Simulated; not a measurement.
# Br on Pt(100): change of the work function

How does Br on the hollow site change the work function of Pt(100) as the layer fills?

Calculated with an electronic-structure code; plane-wave DFT, PBE, built-in PAW, in the first sound run; inputs show where later runs differ.

## (1) The structure

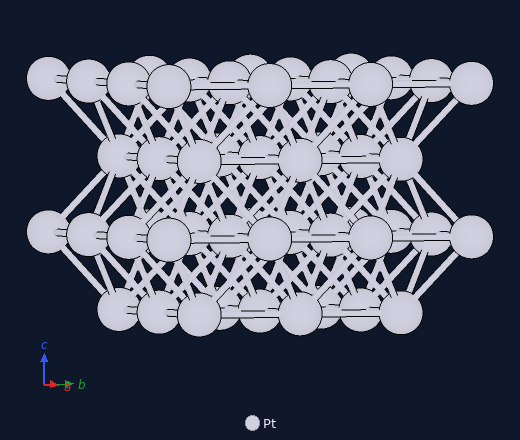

Start, viewed from the side, with the c axis up; platinum light grey. 3×3×1 cells are drawn. Some periodic images of atoms are drawn too.

The cell holds 4 atoms: 4 Pt. Cell: a = 2.772 Å, b = 2.772 Å, c = 23.880 Å, α = 90.0°, β = 90.0°, γ = 90.0°. Vacuum lies along c.

## (2) The clean slab

The bare slab comes first, as the zero from which every change is counted. The two lowest layers are held at bulk places and the upper ones relax. The dipole correction removes the false field that a one-sided slab makes across the periodic vacuum, so each face gets a flat vacuum level of its own.

Contents of input.yaml:

```yaml
crystal:
  lattice:
    - [2.7718585823, 0.0, 0.0]
    - [0.0, 2.7718585823, 0.0]
    - [0.0, 0.0, 23.88]
  atoms:
    - { symbol: Pt, position: [0.5, 0.5, 0.3768844221] }
    - { symbol: Pt, position: [0.0, 0.0, 0.458961474] }
    - { symbol: Pt, position: [0.5, 0.5, 0.541038526] }
    - { symbol: Pt, position: [0.0, 0.0, 0.6231155779] }
kpoints:
  mp_grid: { grid: [11, 11, 1] }
hamiltonian:
  xc: pbe
scf:
  occupations: { method: fermi_dirac, width: 0.1 }
  convergence: { dr2_threshold: 1.0e-08 }
efield:
  axis: 3
  dipole_correction: true
  ramp_position: 0.97
  ramp_width: 0.06
relax:
  f_tol: 0.02
  max_steps: 60
  constraints: [{ sites: [0, 1] }]
output:
  write_potential: true
  write_density: true
  volumetric_format: npy
```

On the command line:

```console
$ dft run input.yaml --threads 4 --pin off --max-ram 12288MiB --backend cpu --events-out ev --progress --plain --runs-dir out
```

Numbers of over 12 decimals in the logs are rounded to 6 here.

The program printed:

```text
Engine: dft, x86_64-unknown-linux-gnu
Pseudopotentials: kind: paw
Pseudopotential: Pt, paw, valence charge 18, recommended cutoff 420 eV (normal), Pt.paw
Functional definition: PBE
  parameter kappa = 0.804
  parameter beta = 0.066725
  exchange = pbe_x(kappa = kappa, mu = beta*pi^2/3)
  correlation = pbe_c(beta = beta)
Crystal: 4 atoms, lattice volume = 183.475 Å³
Basis set: ecut = 420 eV, 3659 PW (Γ), exchange–correlation on 40×40×320 points (8 copies of the dense FFT grid, shifted against one another)
Bands: 44, of which v1, the nominal top of the filled ones, is band 36 counted from 1 (35 counted from 0)
Symmetry: 8 space group operations
k-points: 21 of 121
Non-local potential: Pt, projectors of the file, l = 0: 3, l = 1: 2, l = 2: 2, l = 3: 1
PAW form: soft (Blöchl's): semilocal exchange-correlation on the pseudo side does not see the compensation charge
PAW one-centre angular grid: Pt, 590 points (default); XC on 64 Gauss nodes
Initial density: superposition of atomic densities (neutral atoms: chi_scale 0, normalization atom), corrected by the library's trained network
Initial wavefunctions: pseudopotential atomic-orbital guess
Functional: x = pbe(κ = 0.804, μ = 0.219515), c = pbe(β = 0.066725)
SCF iter   1: F=—  HF=-50090.448892 eV  |F-HF|=—  |Δ(HF+E_count)|=         —  Δρ=7.64e-3  dr2=5.63e-1  ethr=1.77e-3  p=0.000 e·Å  D=1.88e-13 V/Å  ΔV_dip=-0.00 eV  dr2_dipole=2.03e-7  V_vac-E_F(+/−)=5.20/5.20 eV  ⟨swp⟩=8.1  Hψ=4193  notcnv=0  defer=7
efield: sawtooth ramp at fractional position 0.9700 (set: `efield.ramp_position`, or a place that a band, a saddle search or an elastic batch's reference lends), width 0.0600; the density the first Hamiltonian is built on has a dipole p = 0.000 e·Å; the dipole correction subtracts the counter field D = 1.88e-13 V/Å, which shifts the + side's vacuum level by -0.00 eV against the − side's; the planar-averaged density in the ramp window peaks in size at 3.8e-6 e/Å³
preconditioner: auto → LDOS  [metal: Δε(μ)=0.027 eV  Ē_g=7.419 eV  σ=0.100 eV  W_gap=0.07  n_scr=36 (ndim 8)  ℏωp=17.3 eV  f_vac=0.607  D(μ)=6.83/eV (n_scr^D=54)  β→1.0]
SCF iter   2: F=—  HF=-50090.434066 eV  |F-HF|=—  |Δ(HF+E_count)|=   1.48e-2  Δρ=5.14e-3  dr2=8.78e-2  ethr=7.81e-4  p=0.000 e·Å  D=7.48e-6 V/Å  ΔV_dip=-0.00 eV  dr2_dipole=1.28e-7  V_vac-E_F(+/−)=5.66/5.66 eV  ⟨swp⟩=2.5  Hψ=1298  notcnv=0  defer=18
SCF iter   3: F=—  HF=-50090.426782 eV  |F-HF|=—  |Δ(HF+E_count)|=   7.28e-3  Δρ=1.87e-3  dr2=6.56e-2  ethr=1.22e-4  p=-0.000 e·Å  D=-1.56e-6 V/Å  ΔV_dip=0.00 eV  dr2_dipole=2.74e-8  V_vac-E_F(+/−)=5.54/5.54 eV  ⟨swp⟩=2.0  Hψ=1450  notcnv=0  defer=18
SCF iter   4: F=—  HF=-50090.422574 eV  |F-HF|=—  |Δ(HF+E_count)|=   4.21e-3  Δρ=7.21e-4  dr2=1.55e-3  ethr=9.11e-5  p=-0.000 e·Å  D=-2.44e-7 V/Å  ΔV_dip=0.00 eV  dr2_dipole=2.46e-9  V_vac-E_F(+/−)=5.66/5.66 eV  ⟨swp⟩=2.1  Hψ=1146  notcnv=0  defer=18
SCF iter   5: F=—  HF=-50090.422663 eV  |F-HF|=—  |Δ(HF+E_count)|=   8.90e-5  Δρ=2.63e-4  dr2=1.27e-4  ethr=2.15e-6  p=0.000 e·Å  D=2.74e-7 V/Å  ΔV_dip=-0.00 eV  dr2_dipole=1.07e-10  V_vac-E_F(+/−)=5.64/5.64 eV  ⟨swp⟩=2.3  Hψ=1458  notcnv=0  defer=18
SCF iter   6: F=—  HF=-50090.422684 eV  |F-HF|=—  |Δ(HF+E_count)|=   2.16e-5  Δρ=6.53e-5  dr2=1.86e-5  ethr=1.76e-7  p=0.000 e·Å  D=1.34e-7 V/Å  ΔV_dip=-0.00 eV  dr2_dipole=6.95e-14  V_vac-E_F(+/−)=5.64/5.64 eV  ⟨swp⟩=2.1  Hψ=1387  notcnv=0  defer=18
SCF iter   7: F=—  HF=-50090.422707 eV  |F-HF|=—  |Δ(HF+E_count)|=   2.24e-5  Δρ=2.13e-5  dr2=6.24e-7  ethr=2.59e-8  p=0.000 e·Å  D=5.93e-8 V/Å  ΔV_dip=-0.00 eV  dr2_dipole=6.19e-12  V_vac-E_F(+/−)=5.64/5.64 eV  ⟨swp⟩=2.1  Hψ=1349  notcnv=0  defer=18
SCF iter   8: F=—  HF=-50090.422716 eV  |F-HF|=—  |Δ(HF+E_count)|=   9.52e-6  Δρ=5.49e-6  dr2=1.26e-7  ethr=8.66e-10  p=0.000 e·Å  D=2.51e-8 V/Å  ΔV_dip=-0.00 eV  dr2_dipole=7.04e-13  V_vac-E_F(+/−)=5.64/5.64 eV  ⟨swp⟩=2.8  Hψ=1696  notcnv=0  defer=18
SCF iter   9: F=-50090.422716 eV  HF=-50090.422716 eV  |F-HF|=6.92e-9  |Δ(HF+E_count)|=   4.65e-8  Δρ=1.32e-6  dr2=4.67e-9  ethr=1.39e-11  p=0.000 e·Å  D=9.68e-9 V/Å  ΔV_dip=-0.00 eV  dr2_dipole=1.25e-13  V_vac-E_F(+/−)=5.64/5.64 eV  ⟨swp⟩=8.6  Hψ=7131  notcnv=0
SCF 1 converged in 9 iterations: F = -50090.422716 eV  dr2 = 4.67e-9
  greatest PAW one-centre occupation: 1.000 electrons in one spin orbital (limit 2), on the Pt atom at site 1 (counted from 0), in its partial waves of l = 0
relax step   1: F+E_penalty+E_count = -50090.42271640 eV  Δ(F+E_penalty+E_count) = +0.000e0 eV  max|allowed force component| = 2.324e-1 eV/Å  Δτ_max = 0.0000 Å  (9 SCF iters, accepted)
Initial density: handed on by an earlier stage of this run
Initial wavefunctions: those handed on with the density
iter 1 solved again at ethr=1.18e-4 eV; its pass at ethr=3.10e-3 eV (dr2=8.51e-2 eV) is discarded
SCF iter   1: F=—  HF=-50090.430780 eV  |F-HF|=—  |Δ(HF+E_count)|=         —  Δρ=6.55e-3  dr2=1.01e-1  ethr=1.18e-4  p=0.000 e·Å  D=1.32e-7 V/Å  ΔV_dip=-0.00 eV  dr2_dipole=1.74e-2  V_vac-E_F(+/−)=5.67/5.67 eV  ⟨swp⟩=2.0  Hψ=3680  notcnv=0  defer=18
efield: sawtooth ramp at fractional position 0.9700 (set: `efield.ramp_position`, or a place that a band, a saddle search or an elastic batch's reference lends), width 0.0600; the density the first Hamiltonian is built on has a dipole p = 0.000 e·Å; the dipole correction subtracts the counter field D = 1.32e-7 V/Å, which shifts the + side's vacuum level by -0.00 eV against the − side's; the planar-averaged density in the ramp window peaks in size at 4.1e-7 e/Å³
eigensolver tolerance schedule calibrated: the retry pair's looser diagonalisation under-reported the residual by θ = 0.15 (0.11/decade); ethr = c·dr2/N_el runs at the constant in force after the calibration composes with the one it found (an armed cap, an earlier calibration), c = 8.6e-2
preconditioner: auto → LDOS  [metal: Δε(μ)=0.009 eV  Ē_g=7.434 eV  σ=0.100 eV  W_gap=0.02  n_scr=36 (ndim 8)  ℏωp=17.3 eV  f_vac=0.603  D(μ)=7.17/eV (n_scr^D=64)  β→1.0]
SCF iter   2: F=—  HF=-50090.429154 eV  |F-HF|=—  |Δ(HF+E_count)|=   1.63e-3  Δρ=2.81e-3  dr2=3.69e-2  ethr=1.18e-4  p=0.004 e·Å  D=4.03e-3 V/Å  ΔV_dip=-0.10 eV  dr2_dipole=6.92e-3  V_vac-E_F(+/−)=5.56/5.66 eV  ⟨swp⟩=2.0  Hψ=1573  notcnv=0  defer=18
SCF iter   3: F=—  HF=-50090.422929 eV  |F-HF|=—  |Δ(HF+E_count)|=   6.23e-3  Δρ=1.05e-3  dr2=5.54e-3  ethr=4.39e-5  p=-0.001 e·Å  D=-1.10e-3 V/Å  ΔV_dip=0.03 eV  dr2_dipole=5.26e-5  V_vac-E_F(+/−)=5.69/5.66 eV  ⟨swp⟩=2.2  Hψ=1571  notcnv=0  defer=18
[...]
SCF iter   9: F=—  HF=-50090.422167 eV  |F-HF|=—  |Δ(HF+E_count)|=   2.67e-7  Δρ=3.61e-6  dr2=5.90e-8  ethr=3.67e-10  p=-0.000 e·Å  D=-1.75e-4 V/Å  ΔV_dip=0.00 eV  dr2_dipole=1.55e-11  V_vac-E_F(+/−)=5.66/5.66 eV  ⟨swp⟩=2.1  Hψ=1306  notcnv=0  defer=18
SCF iter  10: F=—  HF=-50090.422167 eV  |F-HF|=—  |Δ(HF+E_count)|=   6.77e-8  Δρ=1.84e-6  dr2=1.95e-8  ethr=7.02e-11  p=-0.000 e·Å  D=-1.72e-4 V/Å  ΔV_dip=0.00 eV  dr2_dipole=4.40e-10  V_vac-E_F(+/−)=5.66/5.66 eV  ⟨swp⟩=1.9  Hψ=1181  notcnv=0  defer=18
SCF iter  11: F=-50090.422167 eV  HF=-50090.422167 eV  |F-HF|=1.62e-9  |Δ(HF+E_count)|=   1.48e-8  Δρ=7.57e-7  dr2=4.17e-9  ethr=1.19e-11  p=-0.000 e·Å  D=-1.71e-4 V/Å  ΔV_dip=0.00 eV  dr2_dipole=1.92e-12  V_vac-E_F(+/−)=5.66/5.66 eV  ⟨swp⟩=9.6  Hψ=6158  notcnv=0
SCF 2 converged in 11 iterations: F = -50090.422167 eV  dr2 = 4.17e-9
relax step   2: F+E_penalty+E_count = -50090.42216708 eV  Δ(F+E_penalty+E_count) = +5.493e-4 eV  max|allowed force component| = 1.978e-1 eV/Å  Δτ_max = 0.1037 Å  (11 SCF iters, rejected (line search))
SCF iter   1: F=—  HF=-50090.433344 eV  |F-HF|=—  |Δ(HF+E_count)|=         —  Δρ=3.81e-3  dr2=5.84e-2  ethr=4.24e-4  p=-0.000 e·Å  D=-1.71e-4 V/Å  ΔV_dip=0.00 eV  dr2_dipole=1.43e-2  V_vac-E_F(+/−)=5.64/5.63 eV  ⟨swp⟩=4.8  Hψ=2245  notcnv=0  defer=18
efield: sawtooth ramp at fractional position 0.9700 (set: `efield.ramp_position`, or a place that a band, a saddle search or an elastic batch's reference lends), width 0.0600; the density the first Hamiltonian is built on has a dipole p = -0.000 e·Å; the dipole correction subtracts the counter field D = -1.71e-4 V/Å, which shifts the + side's vacuum level by +0.00 eV against the − side's; the planar-averaged density in the ramp window peaks in size at 4.2e-7 e/Å³
preconditioner: auto → LDOS  [metal: Δε(μ)=0.027 eV  Ē_g=7.444 eV  σ=0.100 eV  W_gap=0.07  n_scr=36 (ndim 8)  ℏωp=17.3 eV  f_vac=0.605  D(μ)=7.00/eV (n_scr^D=62)  β→1.0]
SCF iter   2: F=—  HF=-50090.431022 eV  |F-HF|=—  |Δ(HF+E_count)|=   2.32e-3  Δρ=1.54e-3  dr2=1.03e-2  ethr=8.11e-5  p=-0.002 e·Å  D=-1.94e-3 V/Å  ΔV_dip=0.05 eV  dr2_dipole=1.85e-3  V_vac-E_F(+/−)=5.69/5.65 eV  ⟨swp⟩=2.0  Hψ=1544  notcnv=0  defer=18
SCF iter   3: F=—  HF=-50090.429597 eV  |F-HF|=—  |Δ(HF+E_count)|=   1.43e-3  Δρ=7.99e-4  dr2=3.53e-3  ethr=1.43e-5  p=0.001 e·Å  D=1.23e-3 V/Å  ΔV_dip=-0.03 eV  dr2_dipole=3.13e-5  V_vac-E_F(+/−)=5.61/5.64 eV  ⟨swp⟩=2.2  Hψ=1527  notcnv=0  defer=18
SCF iter   4: F=—  HF=-50090.429114 eV  |F-HF|=—  |Δ(HF+E_count)|=   4.83e-4  Δρ=3.02e-4  dr2=4.19e-4  ethr=4.90e-6  p=0.000 e·Å  D=4.36e-4 V/Å  ΔV_dip=-0.01 eV  dr2_dipole=1.66e-5  V_vac-E_F(+/−)=5.64/5.65 eV  ⟨swp⟩=2.1  Hψ=1232  notcnv=0  defer=18
SCF iter   5: F=—  HF=-50090.429048 eV  |F-HF|=—  |Δ(HF+E_count)|=   6.62e-5  Δρ=9.18e-5  dr2=7.67e-5  ethr=5.82e-7  p=0.000 e·Å  D=8.06e-5 V/Å  ΔV_dip=-0.00 eV  dr2_dipole=5.72e-7  V_vac-E_F(+/−)=5.64/5.65 eV  ⟨swp⟩=2.2  Hψ=1383  notcnv=0  defer=18
SCF iter   6: F=—  HF=-50090.429032 eV  |F-HF|=—  |Δ(HF+E_count)|=   1.54e-5  Δρ=3.21e-5  dr2=1.07e-5  ethr=1.06e-7  p=-0.000 e·Å  D=-5.62e-5 V/Å  ΔV_dip=0.00 eV  dr2_dipole=3.71e-8  V_vac-E_F(+/−)=5.65/5.65 eV  ⟨swp⟩=2.0  Hψ=1317  notcnv=0  defer=18
SCF iter   7: F=—  HF=-50090.429027 eV  |F-HF|=—  |Δ(HF+E_count)|=   5.15e-6  Δρ=1.56e-5  dr2=8.67e-7  ethr=1.49e-8  p=-0.000 e·Å  D=-7.33e-5 V/Å  ΔV_dip=0.00 eV  dr2_dipole=3.83e-10  V_vac-E_F(+/−)=5.65/5.65 eV  ⟨swp⟩=1.4  Hψ=936  notcnv=0  defer=18
SCF iter   8: F=—  HF=-50090.429032 eV  |F-HF|=—  |Δ(HF+E_count)|=   4.55e-6  Δρ=4.53e-6  dr2=6.61e-8  ethr=1.20e-9  p=-0.000 e·Å  D=-8.09e-5 V/Å  ΔV_dip=0.00 eV  dr2_dipole=1.86e-10  V_vac-E_F(+/−)=5.65/5.65 eV  ⟨swp⟩=2.0  Hψ=1369  notcnv=0  defer=18
SCF iter   9: F=—  HF=-50090.429032 eV  |F-HF|=—  |Δ(HF+E_count)|=   1.15e-7  Δρ=1.94e-6  dr2=1.72e-8  ethr=1.39e-11  p=-0.000 e·Å  D=-7.68e-5 V/Å  ΔV_dip=0.00 eV  dr2_dipole=1.55e-10  V_vac-E_F(+/−)=5.65/5.65 eV  ⟨swp⟩=10.1  Hψ=6667  notcnv=0
SCF iter  10: F=-50090.429032 eV  HF=-50090.429032 eV  |F-HF|=2.93e-9  |Δ(HF+E_count)|=   2.74e-8  Δρ=1.08e-6  dr2=4.61e-9  ethr=1.39e-11  p=-0.000 e·Å  D=-7.39e-5 V/Å  ΔV_dip=0.00 eV  dr2_dipole=3.62e-12  V_vac-E_F(+/−)=5.65/5.65 eV  ⟨swp⟩=9.4  Hψ=6152  notcnv=0
SCF 3 converged in 10 iterations: F = -50090.429032 eV  dr2 = 4.61e-9
relax step   3: F+E_penalty+E_count = -50090.42903199 eV  Δ(F+E_penalty+E_count) = -6.316e-3 eV  max|allowed force component| = 1.714e-2 eV/Å  Δτ_max = 0.0464 Å  (10 SCF iters, accepted)
NSCF: frozen V_eff on 21 k-points
the band table was solved once a step of the walk had ended and its energy, with any forces and stress, was formed, with the checks that follow a solve (5066 applications of the Hamiltonian). They found nothing against the state; the energy, forces and stress were not computed again (output.eigenvalues in the input reference)
WARN: The output density's exchange-correlation potential varies sharply where the density is thin. Do not read a vacuum level from v_tot or v_xc, or from such a field of the output density. On a cell that repeats whose density bears no net charge and no dipole along the vacuum's axis use v_es (v_loc + v_h of the components); under efield.dipole_correction with no amplitude use v_es + v_field, which holds any externa [...]
SCF converged after 10 iterations
Free energy (F): -50090.429032 eV
Harris-Foulkes:  -50090.429032 eV  (|F-HF|=2.93e-9)
Internal energy: -50090.203629 eV  (E = F + TS)
E sigma→0 (E₀):  -50090.316330 eV
Entropy (-TS):   -0.225403 eV (-56.351 meV/atom)
Fermi energy:    3.859681 eV
Dipole field:    D = -0.000077 V/Å  (p = -0.000078 e·Å, saw-weighted, corrected)
Work function:   Φ+ = 5.6472 eV   Φ− = 5.6454 eV
Levels:          The Fermi level and band energies are counted from a zero that moves with the ramp; work functions are not
--- Per-component energies (eV) ---
  E_band       = -1889.364597
  E_kinetic    = 2546.886275
  E_local      = -116657.119991  (includes V_loc(G=0)·N_el)
  E_nonlocal   = 801.008555
  E_hartree    = 56890.720523
  E_xc         = -1043.935505
  E_vxc        = -1206.864901  (∫ρ·V_xc dr)
  E_paw        = -37816.430333  (= ΣΔE_a)
  E_vpaw       = -1154.716463  (= ΣTr[D̂ρ^β])
  E_aug_tail   = 0.000803  (compensation charges beyond the density's cutoff)
  E_efield     = 0.000000  (sawtooth field / dipole correction)
  E_vefield    = 0.000118  (∫n·V_field dr)
  E_ewald      = 45188.666045
  E_smearing   = -0.225403  (= −TS)
  E_closure    = -0.000000  (closes the sum)
  Σ components = -50090.429032   (vs F -50090.429032, Δ=0.00e0)
--- Forces (eV/Å), atoms counted from 1 ---
  atom   1  Pt     0.00000000     0.00000000    -0.05154499
  atom   2  Pt     0.00000000     0.00000000     0.03404919
  atom   3  Pt     0.00000000     0.00000000     0.01713602
  atom   4  Pt     0.00000000     0.00000000     0.00034838
  max |Σ_I F_I| component: 1.14e-5 eV/Å
--- Band table (eV; the first three rows and the last of 21) ---
  k-point 0: bands = [... 32 lower, 3.1306, 3.2089, 3.2089, 3.8309, 4.0077, 4.1226, 4.1226, 4.1303, ... 4 higher]
  k-point 1: bands = [... 32 lower, 2.7026, 2.7277, 3.4875, 3.5424, 3.6289, 3.8812, 4.1895, 4.7900, ... 4 higher]
  k-point 2: bands = [... 32 lower, 2.4314, 2.4819, 3.3391, 3.3798, 3.5032, 3.8620, 4.1610, 5.7973, ... 4 higher]
  k-point 20: bands = [... 32 lower, 4.0945, 4.2427, 4.6812, 4.7772, 6.5819, 7.7308, 9.0363, 10.3194, ... 4 higher]
--- Relaxed structure (3 steps of the walk, 2 accepted, 0 SCFs on fresh bases) ---
  F+E_penalty+E_count = -50090.42903199 eV   max|allowed force component| = 1.714e-2 eV/Å
  atoms:
    - { symbol: Pt, position: [0.5, 0.5, 0.3768844221] }
    - { symbol: Pt, position: [0.0, 0.0, 0.458961474] }
    - { symbol: Pt, position: [0.5, 0.5, 0.542666] }
    - { symbol: Pt, position: [0, 0.0, 0.625060] }
```

It took 11 s on 4 threads of Intel Xeon 6975P-C (Granite Rapids), shared host; peak memory 0.69 GiB.

The steps of the relaxation:

| step | energy less that of the first step (eV) | largest force component (eV/Å) |
| --- | --- | --- |
| 1 | 0.0000 | 0.2324 |
| 2 | 0.0005 | 0.1978 |
| 3 | -0.0063 | 0.0171 |

Relaxation step 2 was tried and not accepted.

The run keeps the 8 symmetry operations that it works with, so distortions that break them were not tested.

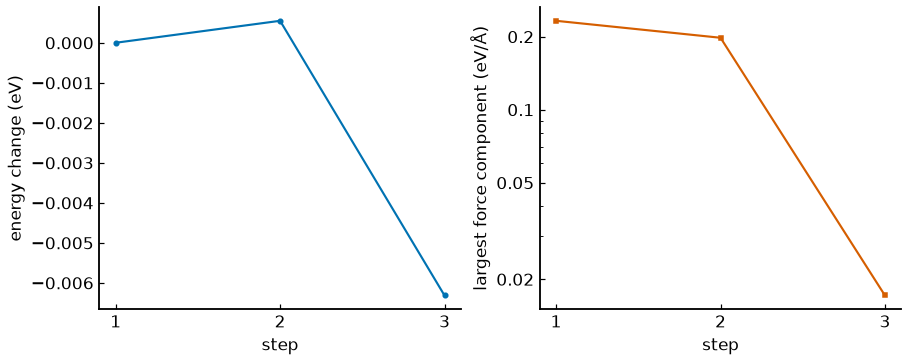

Energy and largest force along the relaxation.

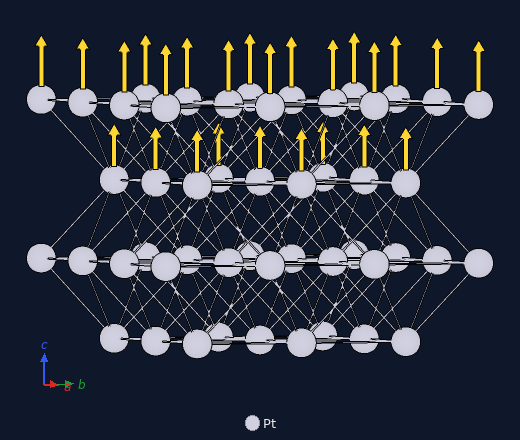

Displacements in the relaxation, exaggerated; the longest in the cell stands for 0.05 Å. 3×3×1 cells are drawn. Some periodic images of atoms are drawn too.

The atoms that moved most (Å):

| atom | dx | dy | dz | length |
| --- | --- | --- | --- | --- |
| Pt4 | 0.000 | 0.000 | 0.046 | 0.046 |
| Pt3 | 0.000 | 0.000 | 0.039 | 0.039 |

Numbers from this step:

| Item | Value |
| --- | --- |
| energy at zero smearing | -50090.3163 eV |
| work function, upper face | 5.647 eV |
| dipole along the normal | -7.76e-5 e·Å |

Running mean over 1.96 Å of the planar mean; the ramp of the sawtooth is left out. Table of electron's electrostatic potential energy less the Fermi level by z:

| z (Å) | electron's electrostatic potential energy less the Fermi level (eV) |
| --- | --- |
| 3 | 5.65 |
| 4 | 5.65 |
| 5 | 5.64 |
| 6 | 5.60 |
| 7 | 4.95 |
| 8 | -3.04 |
| 9 | -11.3 |
| 10 | -12.0 |
| 11 | -12.1 |
| 12 | -11.8 |
| 13 | -12.1 |
| 14 | -11.9 |
| 15 | -11.1 |
| 16 | -2.09 |
| 17 | 5.08 |
| 18 | 5.61 |
| 19 | 5.65 |
| 20 | 5.65 |

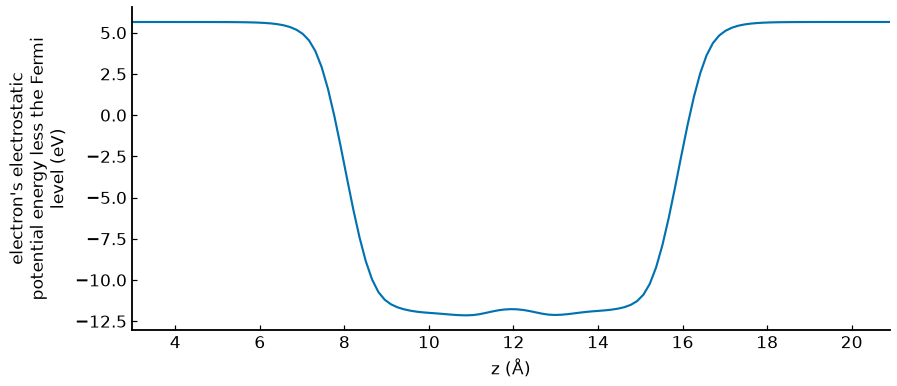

Electron's electrostatic potential energy less the Fermi level, plotted against z.

The relaxation took 3 steps and lowered the energy by 0.0063 eV; the largest force on the free atoms ends at 0.017 eV/Å.

The work function of the upper face is 5.65 eV.

(Part 1 of 5 ends here.)

[Logs are printed without paths, hosts, clocks, repeated set-up lines and the standing remarks that a program may print on its own settings, such as how far it seeks lower states.]

[Hosts, paths, dates, database ids (printed as entryN), source tags and the programs' standing remarks are cut or masked in the printed files.]

[Maps of the electrostatic potential energy from the program leave out the sawtooth potential of an applied field or a dipole correction, so their vacuum need not be flat; planar profiles and work functions include it.]
